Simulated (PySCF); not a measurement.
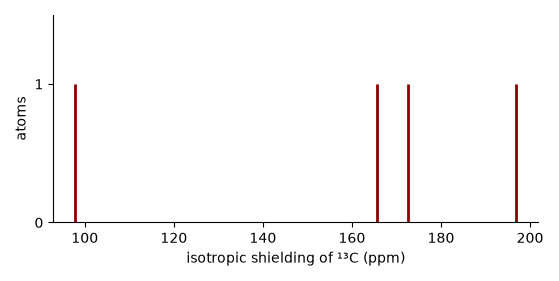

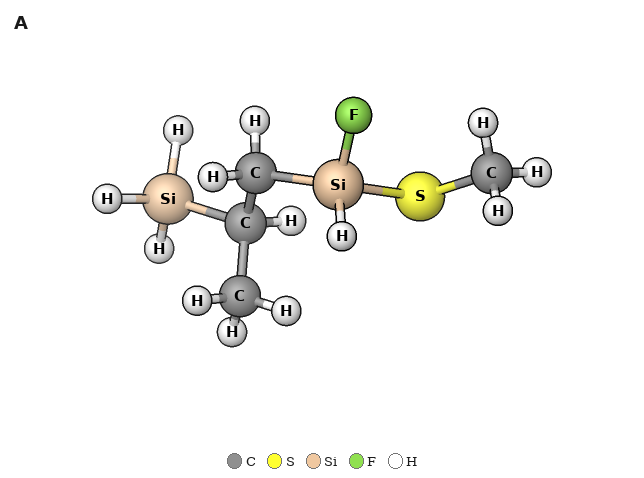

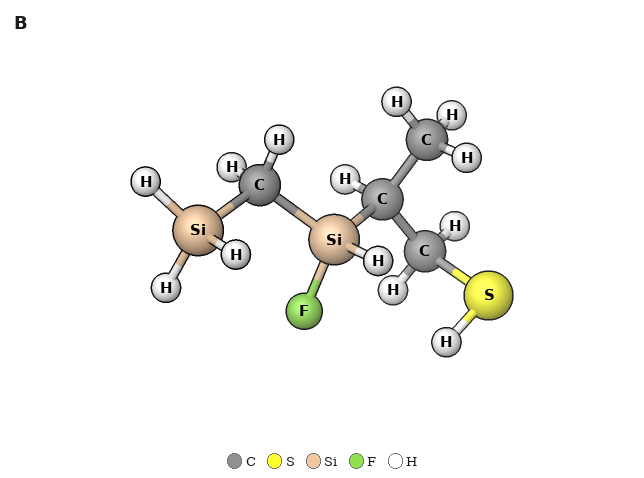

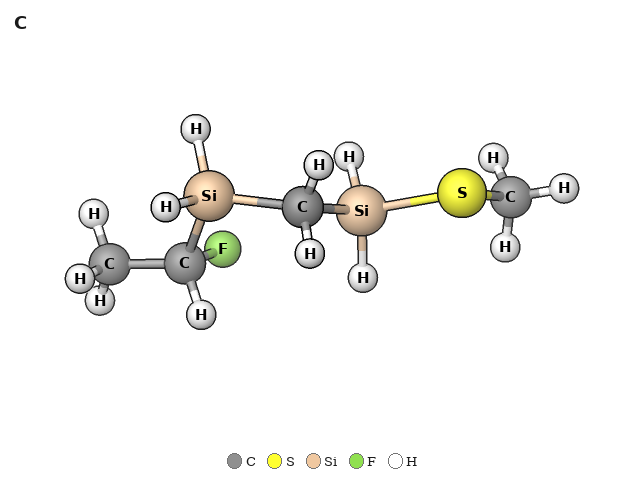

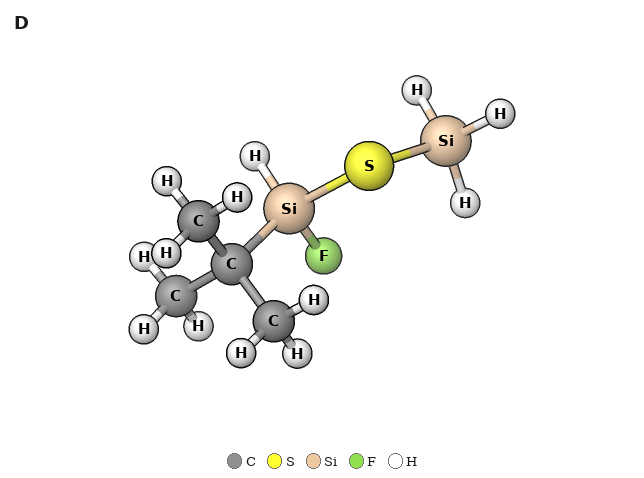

The sticks are computed shieldings of one of the molecules, for one fixed geometry (GFN2-xTB) with near-equal lines merged to their mean. Low shielding means a high chemical shift. Method: GIAO PBE0/pcSseg-1 NMR shielding, non-relativistic, gas phase (PySCF 2.14.0).

### Which molecule gives this pattern?

C, `CS[SiH2]C[SiH2][C@@H](C)F`. Its 4 C atoms give lines at 97.9, 165.7, 172.7, 196.9 ppm.

The geometry is semi-empirical. Around Si such bond lengths and angles can be off by a tenth of an ångström or more and by several degrees, and values that hang on the shape move with them.

Time and hardware: 4 timed runs behind this (PBE0/pcSseg-1 NMR shielding; inputs of 21 atoms) took 2 to 2.7 min of wall time each, on one thread of Intel Xeon at 2.5 GHz. The hosts were shared with other jobs, which can slow a run.
